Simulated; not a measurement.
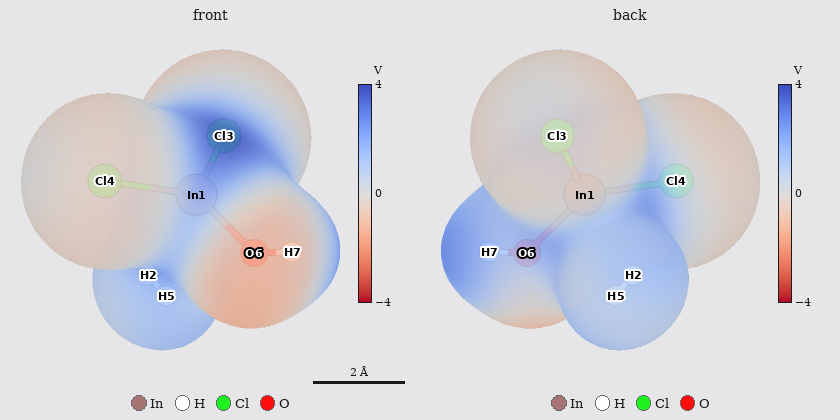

*Cl$_{2}$HInO···H$_{2}$. The molecular electrostatic potential painted on the density surface at 0.002 e/bohr³, seen from the front and from behind; the colour scale runs from red (negative) to blue (positive).*

The product side of a reaction path; geometry: PBE0-D4/def2-TZVP; core potentials replace the inner electrons of In.

These are results of RKS PBE0-D4/def2-TZVPP, not measurements.

Input

```
crystal:
  periodic: [false, false, false]
  atoms:
    - {symbol: In, position_ang: [-0.453224, 0.645318, -0.222605]}
    - {symbol: H, position_ang: [-0.231984, -1.858926, 0.833225]}
    - {symbol: Cl, position_ang: [-1.270050, -0.324390, -2.153497]}
    - {symbol: Cl, position_ang: [-1.892443, 1.280226, 1.446728]}
    - {symbol: H, position_ang: [0.435849, -1.563975, 1.011034]}
    - {symbol: O, position_ang: [1.464776, 1.034199, -0.060332]}
    - {symbol: H, position_ang: [1.947177, 0.787648, -0.854754]}
basis:
  gaussian: {orbitals: def2-TZVPP}
hamiltonian: {xc: pbe0, dispersion: d4}
output: {orbitals: {seedname: orbitals}}
```

Launched as:

```sh
dft run in.yaml --threads 4 --pin off --events-out ev --progress --plain --max-ram 9574MiB
```

Question: Where is the surface potential most negative and most positive?

Answer: The most negative region (about −1.3 V) lies over O6, the most positive (about +3.5 V) over In1. O6 is a likely acceptor of a hydrogen bond.

Run time: a run of the PBE0-D4/def2-TZVPP calculation behind this (7 atoms in its input) took 2.1 s on 4 threads of Arm Neoverse V2. The host was shared, so the time is rough. The program was a development build.
